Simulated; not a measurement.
**FGeH3O3 (SMILES [OH][Ge]([OH])([OH])[F]): density, localisation and related maps**

```yaml
atoms:
  - { symbol: O, position_ang: [-0.9474, 1.2021, 0.7745] }
  - { symbol: Ge, position_ang: [0.0924, 0.1618, -0.1612] }
  - { symbol: O, position_ang: [1.5525, 0.0367, 0.7829] }
  - { symbol: O, position_ang: [-0.6226, -1.3812, -0.5865] }
  - { symbol: F, position_ang: [0.4174, 0.8535, -1.7008] }
  - { symbol: H, position_ang: [-1.7533, 1.4378, 0.3076] }
  - { symbol: H, position_ang: [2.2354, -0.4761, 0.3428] }
  - { symbol: H, position_ang: [-0.8822, -1.8918, 0.1850] }
```

Geometry: PBE0-D4/def2-TZVP.

The calculation used RKS PBE0-D4/def2-TZVPP.

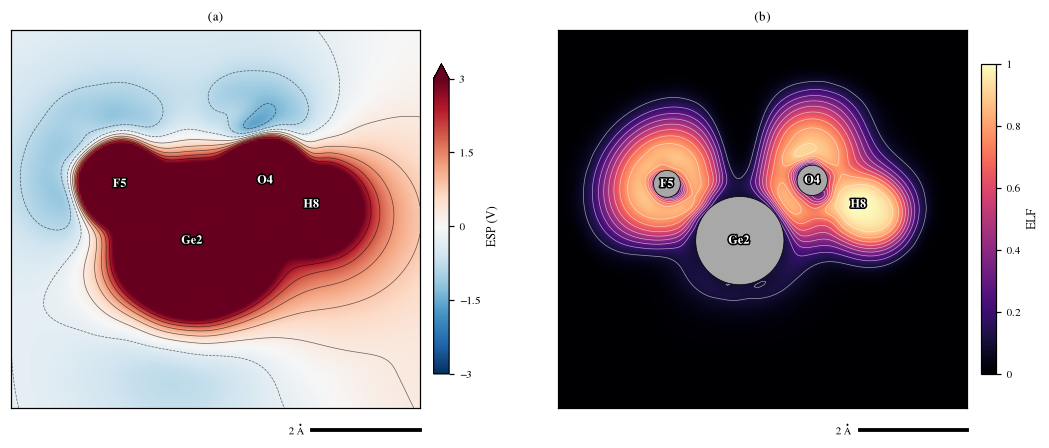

Figure 1. (a) molecular electrostatic potential; (b) electron localisation function on the plane of atoms Ge2, O4 and H8. Grey discs cover the atomic cores in the ELF map.

Read the bonding off the picture.

- The section cuts through Ge, O, F and H sites.
- Ge–F (1.72 Å): the ELF peaks at about 0.80 in the valence shell of F, 0.6 Å from its nucleus, and is about 0.25 at the midpoint.
- Ge–O (1.75 Å): the ELF peaks at about 0.85 in the valence shell of O, 0.6 Å from its nucleus, and is about 0.35 at the midpoint.
- O–H (0.96 Å): the ELF climbs to about 1 towards the hydrogen, as it does in any bond to H (an ordinary covalent bond to hydrogen).
- The ELF also peaks beside F5 and O4, away from the bonds: lone-pair regions.
- In this plane, outside the dense part of the molecule, the potential is most negative (−1.6 V) near O4.

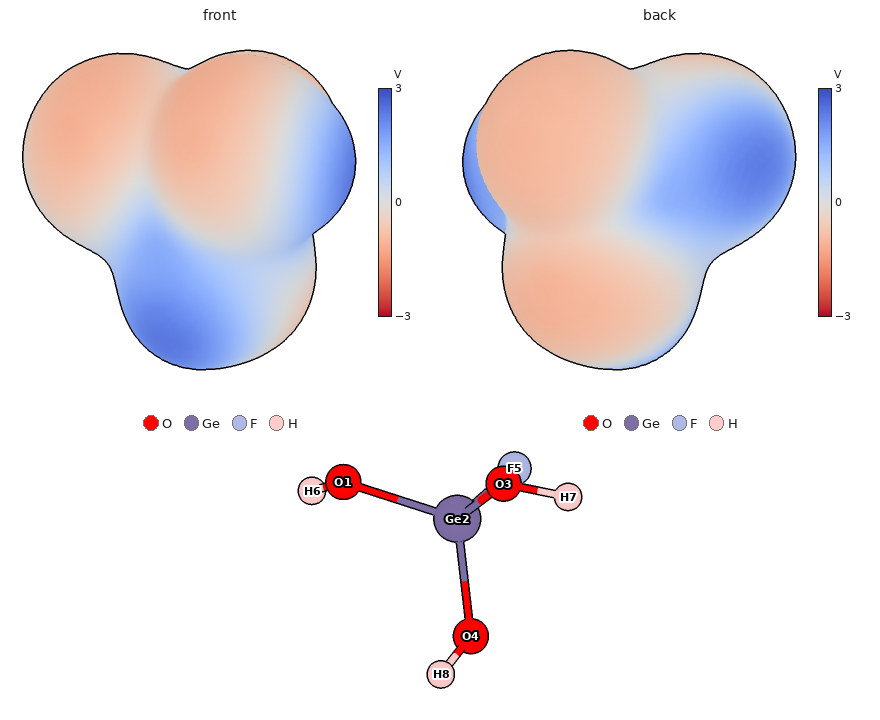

Figure 2. The molecular electrostatic potential painted on the density surface at 0.001 e/bohr³, seen from the front and from behind; red is negative and blue positive. The bare structure is drawn below in the same view.

Which sites attract a positive test charge, and which a negative one?

A positive charge is drawn to the negative regions and a negative charge to the positive ones. The most negative region (about −1.1 V) lies over O1 and O3, the most positive (about +2.3 V) over H6, H7 and H8.

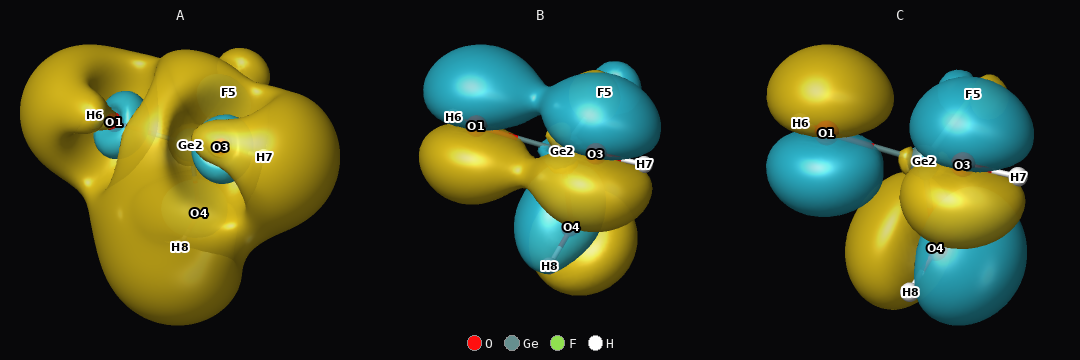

Figure 3. Three frontier orbitals at ±0.06 Å⁻³ᐟ² (yellow and cyan are the two phases), in no order.

Which picture is the HOMO−1, the HOMO and the LUMO?

B is the HOMO−1 (−9.79 eV). It lies mainly on O1 (about 30 %), O3 (about 30 %), O4 (about 25 %) and Ge2 (about 10 %); largely a combination of lone pairs on O1, O3 and O4. C is the HOMO (−9.47 eV). It lies mainly on O4 (about 40 %), O1 (about 25 %) and O3 (about 25 %); largely a combination of lone pairs on O4, O1 and O3. A is the LUMO (−0.58 eV). By Hirshfeld shares it lies mainly on Ge2 (about 30 %), O4 (about 10 %), H8 (about 10 %), O1 (about 10 %), O3 (about 10 %), H6 (about 10 %) and H7 (about 10 %).

What is the HOMO–LUMO gap?

8.89 eV between the orbital energies.

A run of the PBE0-D4/def2-TZVPP single point behind this (8 atoms in its input) took 2.3 s (wall time) on 4 threads of Arm Neoverse V1. The command was `dft run in.yaml --threads 4 --pin off --events-out ev --progress --plain --max-ram 10444MiB`. The host was shared, and the program was a development build.
